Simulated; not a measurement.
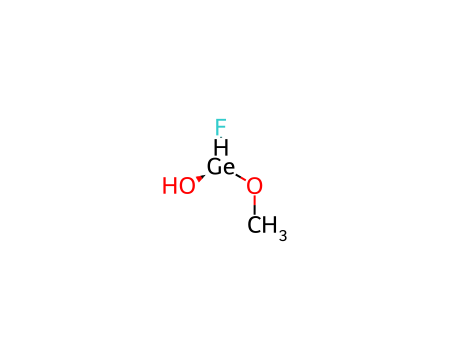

The drawing above gives the connectivity. Computed geometry: PBE0-D4/def2-TZVP optimisation. No frequency run is at hand to confirm it as a minimum.

Describe the 3D structure.

Formula CH₅FGeO₂. As SMILES it reads `C[O][Ge@@H]([OH])[F]`. This geometry has C1 symmetry. Coordination: 1 C tetrahedral; 2 O bent; 1 Ge tetrahedral.

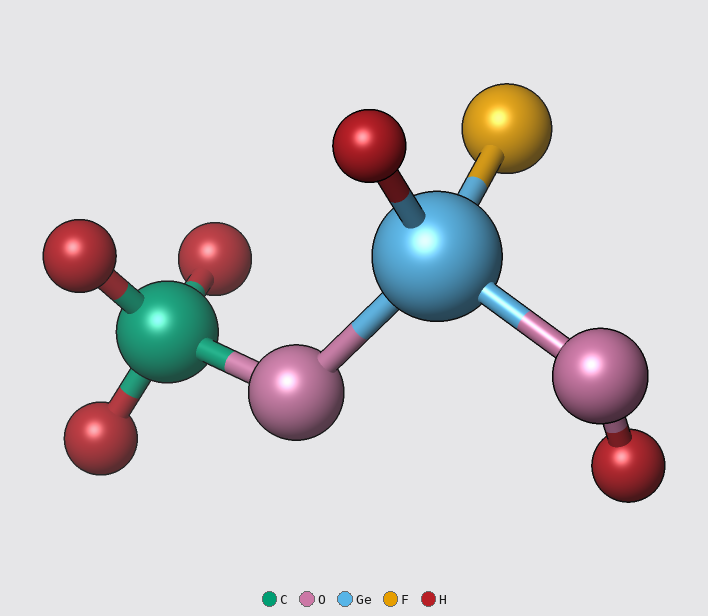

The PBE0-D4/def2-TZVP relaxation behind this (10 atoms in its input) took 18 s on one NVIDIA H100 GPU, with 2 threads of AMD EPYC 7R13. The host and GPU were shared, and the program was a development build.
